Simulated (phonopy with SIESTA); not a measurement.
# Vibrational modes of SnO₂

A single layer of SnO₂ with a hexagonal cell, 2.4 Å from its lowest to its highest nuclei. The arrows show how the atoms move in two of the vibrations at the zone centre; half a period later all arrows turn round. Modes computed with LDA in SIESTA and phonopy from the forces in 1 × 1 × 1 supercells with displaced atoms (15 × 15 × 1 k-points for the unit cell).

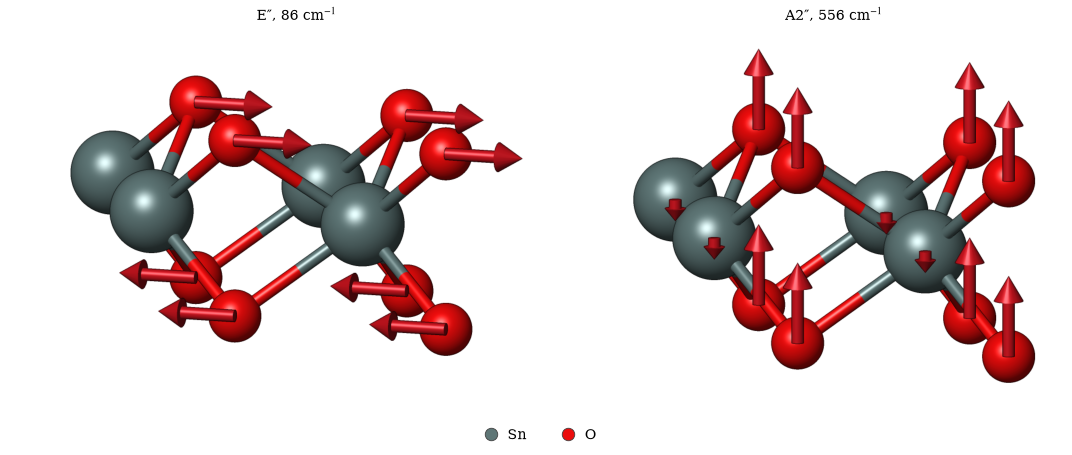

The E″ mode at 86 cm⁻¹ is twofold, so the motion can also point elsewhere; in it the Sn atom stays at rest and the O atoms move. The A2″ mode at 556 cm⁻¹: O has 79 % of the kinetic energy.

Run time: 61 s on 2 threads of Arm Neoverse V2, shared host (SIESTA, forces on displaced supercells, LDA, SnO2, 3 atoms, k-mesh 15×15×1, basis TZP, supercell 1×1×1).
